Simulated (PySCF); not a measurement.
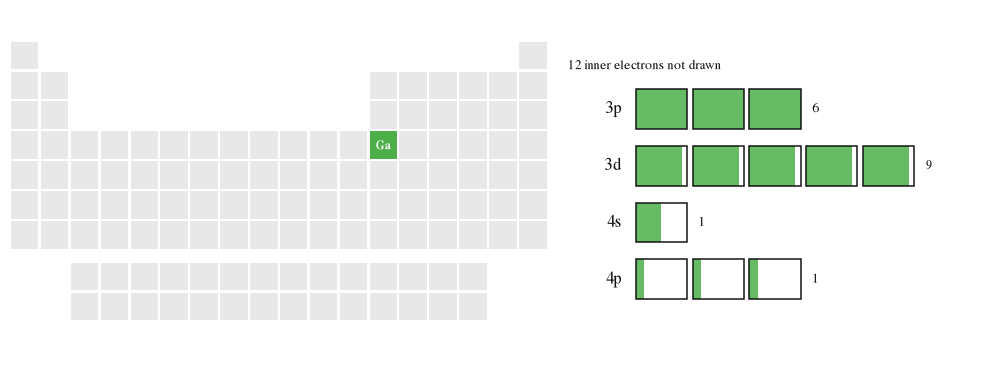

Fig. 1: Left, the place of gallium in the periodic table; right, the outer shells of the nominal configuration: a box for each of the 2l + 1 orbitals, shaded by the share of the shell that is filled, with the electron count at the right.

## Run report: Ga²⁺, atomic calculation

System: Ga²⁺, configuration 1s2 2s2 2p6 3s2 3p6 3d9 4s1 4p1, multiplicity 4.
Method: unrestricted PBE0, aug-cc-pV5Z-PP with ECP10, scalar-relativistic core potential (PySCF).

### Input file
```python
from pyscf import gto, scf, dft, mp, cc
mol = gto.M(atom="Ga 0 0 0", charge=2, spin=3, symmetry="D2h",
            basis="aug-cc-pV5Z-PP",
            ecp="aug-cc-pV5Z-PP")
mf = dft.UKS(mol, xc="PBE0")
mf.irrep_nelec = {'Ag': (4, 2), 'B1g': (1, 1), 'B2g': (1, 1), 'B3g': (1, 1), 'B1u': (2, 1), 'B2u': (1, 1), 'B3u': (1, 1)}
mf.kernel()
```

The script is an equivalent of what the driver set up; the driver started from orbitals of its own, so the log can be shorter than this script's would be, and it computed the properties (radii, ⟨L²⟩, response) afterwards. It held the occupations shell by shell, which the script's counts by irreducible representation don't always enforce.

### Output (extracts)
```
damping factor = 0
level_shift factor = 0
DIIS = <class 'pyscf.scf.diis.CDIIS'>
diis_start_cycle = 1
diis_space = 10
diis_damp = 0
SCF conv_tol = 1e-09
SCF conv_tol_grad = None
number electrons alpha = 11  beta = 8
XC functionals = PBE0
    C. Adamo and V. Barone.,  J. Chem. Phys. 110, 6158 (1999)
    M. Ernzerhof and G. E. Scuseria.,  J. Chem. Phys. 110, 5029 (1999)
cycle= 1 E= -257.599845225452  delta_E= -0.00695  |g|= 0.0537  |ddm|= 0.968
cycle= 2 E= -257.599871303106  delta_E= -2.61e-05  |g|= 0.054  |ddm|= 0.351
cycle= 3 E= -257.600245485859  delta_E= -0.000374  |g|= 0.000762  |ddm|= 0.102
cycle= 4 E= -257.600245685728  delta_E= -2e-07  |g|= 8.34e-05  |ddm|= 0.0146
cycle= 5 E= -257.600245686842  delta_E= -1.11e-09  |g|= 7.34e-06  |ddm|= 0.000606
cycle= 6 E= -257.600245686852  delta_E= -9.95e-12  |g|= 4.63e-07  |ddm|= 2.16e-05
converged SCF energy = -257.600245686852  <S^2> = 3.7502517  2S+1 = 4.0001258
```

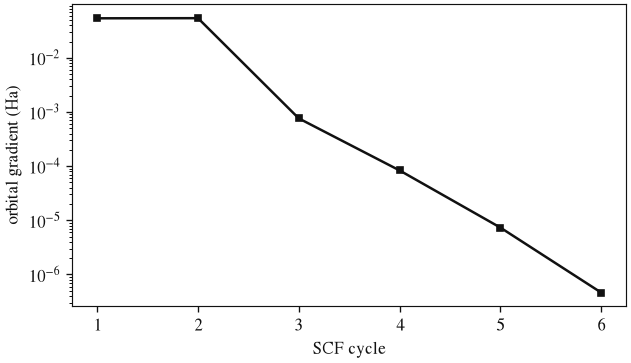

Fig. 2: Convergence: orbital gradient against the SCF cycle. The residual falls almost steadily, with no more than small rises or pauses. It goes from 0.054 to 4.6×10⁻⁷ in 6 steps.

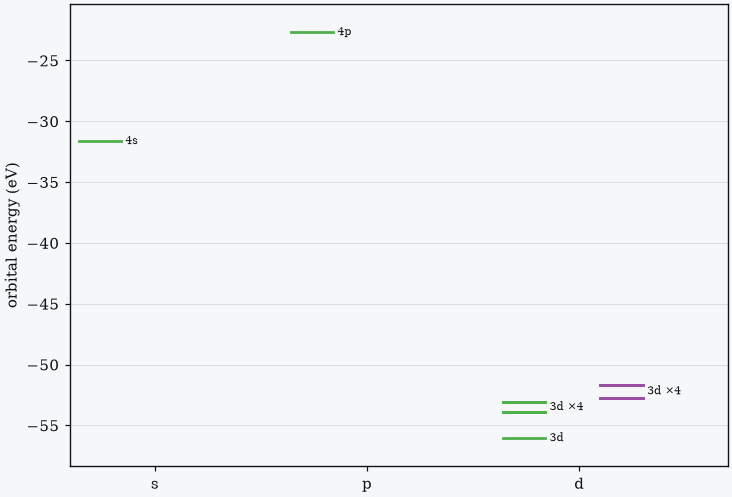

Fig. 3: Orbital energies of the mean field, from the top down to −56.0 eV, by angular momentum, α spin at the left of each column and β at the right; ×n counts the orbitals under one label. Empty levels that the record names by l alone aren't drawn. The highest filled orbital is 4p α at −22.7 eV, the lowest empty one d β at −43.1 eV.

### Summary

- outcome: converged
- total energy (valence electrons, under a core potential): −257.600246 hartree
- ⟨S²⟩: 3.750
- ⟨L²⟩: 8.01
- SCF iterations: 6
- hardware: 1 CPU thread, shared host
- CPU time: 7.1 s (integrals apart)

### Remarks

This is not the ground configuration of the species. ⟨L²⟩ departs from that of the intended term, so the determinant mixes terms.
